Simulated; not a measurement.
Geometry relaxation of WH4BrOF3 (part 2 of 2)

The same run, continued: WH4BrOF3; RKS B3LYP-D4/def2-SVP. The input holds or restrains some coordinates. It belongs to a series of runs on one base structure; here: pulled along the bonds that form and break, towards end A.

Geometry of the input (Å):
```
W  0.0000  0.0000  0.0000
O  0.0000  0.0000  2.2900
H  -0.9095  -0.2814  2.6271
H  1.7200  0.0000  0.0000
F  0.0000  1.8500  0.0000
H  -1.7200  0.0000  0.0000
F  0.0000  -1.8500  0.0000
F  0.0000  0.0000  -1.8500
Br 1.8861  1.9648  0.9050
H  0.9076  0.9455  2.1267
```

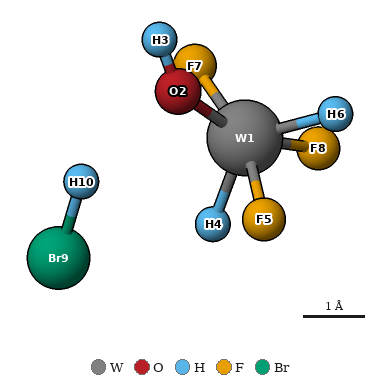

*The geometry at step 10 of the log (ball-and-stick view, seen at a tilt; atoms are numbered from 1 in the order of the input).*

Trajectory as extended XYZ, continued
```
10
Properties=species:S:1:pos:R:3:forces:R:3 step=3 energy=-82120.20335
W    -0.1536   -0.1384    0.0855    3.8586   3.4452   3.1989
O    -0.1507   -0.1695    2.1227    0.6057   0.4557  -3.8256
H    -0.9333   -0.2881    2.6437   -0.8956  -0.1529   0.9811
H     1.7217   -0.0020   -0.0447   -0.8156   0.3905  -1.1632
F    -0.0607    1.7956   -0.0179   -1.8055  -2.1859  -0.0503
H    -1.7754   -0.0012   -0.0416   -2.2723   0.8611  -1.6299
F    -0.0043   -1.8957    0.0076    0.1049  -2.8592  -0.2109
F    -0.0122   -0.0076   -1.8316   -0.7476  -0.7517   1.1408
Br    2.1020    2.1297    1.1282    0.3737  -0.8948   2.7539
H     1.1507    1.2062    2.0468    1.5937   1.6919  -1.1946
10
Properties=species:S:1:pos:R:3:forces:R:3 step=4 energy=-82121.56731
W    -0.1757   -0.2122    0.1038    3.0492   3.1628   0.7179
O    -0.2150   -0.2250    2.0204   -1.0291  -0.0178  -1.4751
H    -0.9498   -0.2928    2.6625    0.5512   0.0843   0.0368
H     1.6720    0.0287   -0.0613   -1.1287   0.4202  -0.4335
F    -0.0842    1.7297    0.0070   -0.9941  -1.7454   0.3869
H    -1.8200    0.0535   -0.0911   -1.0999   0.9672  -0.8652
F     0.0031   -1.9772   -0.0143    0.1580  -2.6253  -0.3407
F    -0.0425   -0.0480   -1.8059   -0.6745  -0.9360   1.1297
Br    2.2148    2.2389    1.2399   -0.1356  -0.6496   1.6783
H     1.2816    1.3333    2.0378    1.3036   1.3397  -0.8349
10
Properties=species:S:1:pos:R:3:forces:R:3 step=5 energy=-82122.62200
W    -0.1214   -0.2715    0.0817   -0.0698   1.4635   0.5326
O    -0.2328   -0.2118    1.9789   -0.9403  -0.4930  -0.9160
H    -0.9064   -0.2621    2.6873    0.6126   0.0954  -0.1716
H     1.5639    0.1419   -0.1313   -0.5071   0.3878  -0.3598
F    -0.1576    1.6329    0.0563    0.0562  -0.0645   0.2644
H    -1.7895    0.2138   -0.1953    0.4335  -0.0552  -0.1683
F     0.0173   -2.0921   -0.0469    0.0283  -1.0753   0.0415
F    -0.1229   -0.2036   -1.7981   -0.1751  -0.6520   0.3205
Br    2.3073    2.3039    1.3936   -0.6035  -0.8029   1.1053
H     1.3261    1.3775    2.0725    1.1652   1.1963  -0.6488
10
Properties=species:S:1:pos:R:3:forces:R:3 step=7 energy=-82123.11993
W    -0.1014   -0.2120    0.0599   -0.5055   0.1346   0.3196
O    -0.3017   -0.1918    1.9564   -0.1498  -0.0922  -0.9287
H    -0.8745   -0.2294    2.7389    0.2593  -0.0525  -0.1957
H     1.4229    0.3993   -0.3953   -0.2012  -0.1158  -0.1371
F    -0.2017    1.6913    0.1161   -0.1154  -0.0345   0.1526
H    -1.7110    0.2245   -0.3294    0.2597  -0.0767  -0.0007
F     0.1015   -2.0758    0.0586    0.0846   0.0901   0.3543
F    -0.1944   -0.4701   -1.7948    0.0068  -0.0639   0.0729
Br    2.4142    2.1902    1.5662   -0.8370  -0.8554   0.8248
H     1.3304    1.3027    2.1221    1.1986   1.0662  -0.4620
10
Properties=species:S:1:pos:R:3:forces:R:3 step=9 energy=-82123.32153
W    -0.1486   -0.1177    0.0041   -0.1682  -0.3854   0.1606
O    -0.3463   -0.0827    1.8999   -0.2053   0.2299  -0.3291
H    -0.8355   -0.2496    2.7257    0.2868  -0.0955  -0.5392
H     1.2821    0.5377   -0.6359   -0.1329  -0.1176   0.0864
F    -0.3515    1.7681    0.1050    0.0574  -0.2316  -0.0047
H    -1.7443    0.1918   -0.4794    0.0524  -0.1108   0.1417
F     0.3362   -1.9331    0.2665   -0.0801   0.5880  -0.0956
F    -0.2445   -0.6720   -1.7996    0.0392   0.0817   0.4290
Br    2.5478    1.9527    1.6862   -1.0437  -0.7311   0.7808
H     1.3888    1.2337    2.3262    1.1944   0.7724  -0.6299
10
Properties=species:S:1:pos:R:3:forces:R:3 step=10 energy=-82123.46386
W    -0.1777   -0.0725   -0.0138   -0.1049   0.3873   0.3171
O    -0.4000    0.0921    1.8742   -0.1289  -0.0695  -0.2194
H    -0.7375   -0.3987    2.6408    0.1426  -0.0315  -0.3169
H     1.2413    0.5562   -0.6868   -0.0617  -0.0117  -0.0833
F    -0.4053    1.8000   -0.0393    0.0377   0.0403   0.1340
H    -1.7951    0.1482   -0.4689   -0.0284  -0.0396   0.0585
F     0.4507   -1.8012    0.3526   -0.0027  -0.0628   0.0825
F    -0.2883   -0.7306   -1.7632    0.0533  -0.2446  -0.0395
Br    2.6108    1.7746    1.7491   -1.1168  -0.5151   0.7894
H     1.3852    1.2608    2.4542    1.2098   0.5471  -0.7224
10
Properties=species:S:1:pos:R:3:forces:R:3 step=11 energy=-82123.47673
W    -0.1871   -0.0075   -0.0336   -0.1165  -0.2216   0.1132
O    -0.4720    0.1870    1.8578   -0.2346  -1.4125   1.0101
H    -0.6509   -0.5431    2.5424    0.4153   1.3973  -1.5424
H     1.1930    0.6087   -0.7961   -0.0132   0.0207  -0.0087
F    -0.4170    1.8596   -0.0423   -0.0428  -0.1438   0.1012
H    -1.8222    0.1314   -0.4683    0.0723   0.0624  -0.0728
F     0.4778   -1.7014    0.4675   -0.0702   0.2363   0.0398
F    -0.2752   -0.8495   -1.7191   -0.0231   0.0638   0.3279
Br    2.6754    1.6585    1.8067   -1.5057  -0.4679   0.8396
H     1.3625    1.2852    2.4839    1.5185   0.4652  -0.8078
10
Properties=species:S:1:pos:R:3:forces:R:3 step=13 energy=-82123.51310 accepted=F
W    -0.2140   -0.0178   -0.0242    0.0860   0.7261  -0.2153
O    -0.5095    0.2683    1.8563    0.1889  -1.1443   0.0683
H    -0.4734   -0.5783    2.3387   -0.0753   0.2119   0.2536
H     1.1495    0.6447   -0.7636   -0.0033   0.0282  -0.0278
F    -0.4608    1.8359    0.1074    0.0210   0.1289  -0.4508
H    -1.8124    0.1636   -0.5430   -0.0421  -0.0500   0.0787
F     0.4677   -1.6805    0.5483   -0.1906   0.1939   0.2980
F    -0.2515   -0.9189   -1.6686   -0.0282  -0.1078  -0.0638
Br    2.6943    1.4887    1.8434   -1.3900  -0.0617   0.6219
H     1.2942    1.4232    2.4041    1.4338   0.0749  -0.5628
10
Properties=species:S:1:pos:R:3:forces:R:3 step=15 energy=-82123.60852
W    -0.2146    0.0177   -0.0460    0.3880   0.1776   0.1721
O    -0.4781    0.2284    1.8535    0.0350  -0.0363  -0.3355
H    -0.4507   -0.5713    2.4035   -0.0101   0.0376  -0.0181
H     1.1618    0.6813   -0.8256   -0.2779  -0.1623   0.1361
F    -0.4975    1.8693   -0.0221   -0.0503   0.0276   0.0486
H    -1.8212    0.1364   -0.5284   -0.1536   0.0153  -0.0396
F     0.4498   -1.6349    0.5735    0.0025  -0.0563  -0.0545
F    -0.2600   -0.9299   -1.6633    0.0209  -0.0237   0.0621
Br    2.6843    1.4679    1.8798   -1.2287  -0.0819   0.5889
H     1.3105    1.3640    2.4738    1.2743   0.1024  -0.5601
10
Properties=species:S:1:pos:R:3:forces:R:3 step=16 energy=-82123.61221
W    -0.2062    0.0219   -0.0468   -0.1421  -0.0352   0.3010
O    -0.4777    0.2308    1.8516    0.0688  -0.1329  -0.2772
H    -0.4652   -0.5723    2.3994    0.0040   0.0858  -0.0475
H     1.1506    0.6659   -0.8261   -0.0084   0.0646   0.0041
F    -0.5058    1.8718   -0.0091    0.0574   0.0084  -0.0190
H    -1.8230    0.1429   -0.5262   -0.0057  -0.0200  -0.0271
F     0.4554   -1.6361    0.5628    0.0064  -0.0029   0.0300
F    -0.2503   -0.9353   -1.6579   -0.0138   0.0187   0.0099
Br    2.6924    1.4718    1.8827   -1.2601  -0.0878   0.5794
H     1.3139    1.3675    2.4684    1.2935   0.1013  -0.5535
```

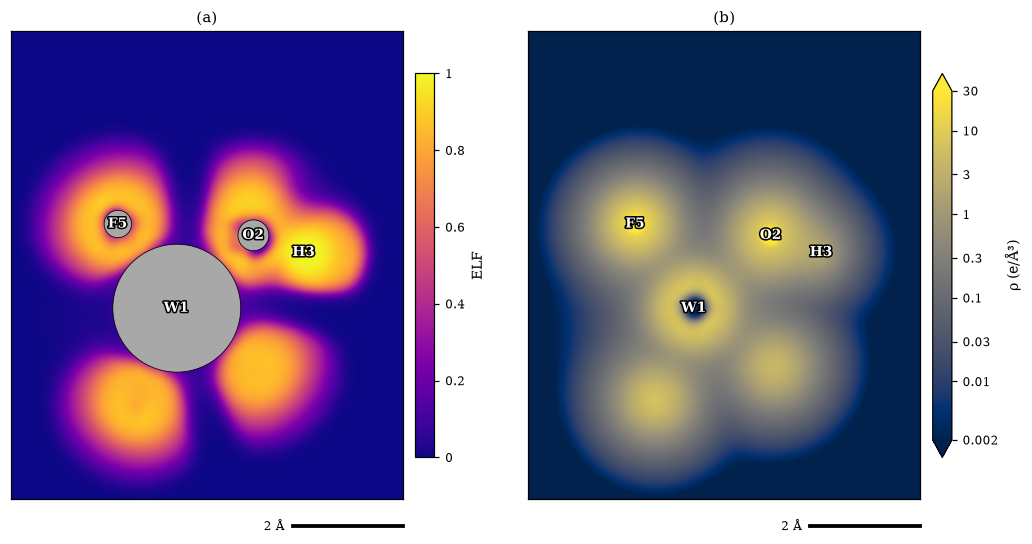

*(a) ELF; (b) total electron density on the plane of atoms O2, W1 and F5. Grey discs, where drawn, cover atomic cores.*

W–F (1.87 Å): ρ at the midpoint is about 1.1 e/Å³; the ELF peaks at about 0.85 in the valence shell of F, 0.5 Å from its nucleus, and drops to about 0.20 between the two atoms.

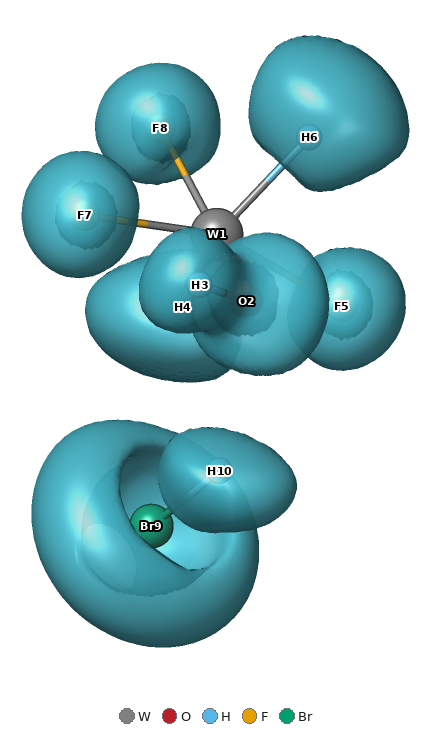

*Isosurface of the ELF at 0.75 (cyan), seen at an oblique angle. Core shells and regions of very low density are left out.*

Profiles from the grid: W1···Br9 (3.77 Å): the ELF is only about 0.05 between them; a non-bonded, intermolecular contact. W–F (1.87 Å): the ELF peaks at about 0.85 in the valence shell of F, 0.5 Å from its nucleus, and drops to about 0.20 between the two atoms.

Key numbers

| quantity | value |
| --- | --- |
| outcome | converged under the restraints of the input |
| total energy | −82123.6125 eV |
| mean-field energy | −82123.2315 eV |
| largest force (length of the vector) at the end, held atoms and coordinates included | 1.411 eV/Å |
| hardware | 4 threads of Arm Neoverse V2, 24 GiB of memory available, shared host |
| wall time | 55 s (CPU time 3.4 min) |
| peak memory | 0.46 GiB |
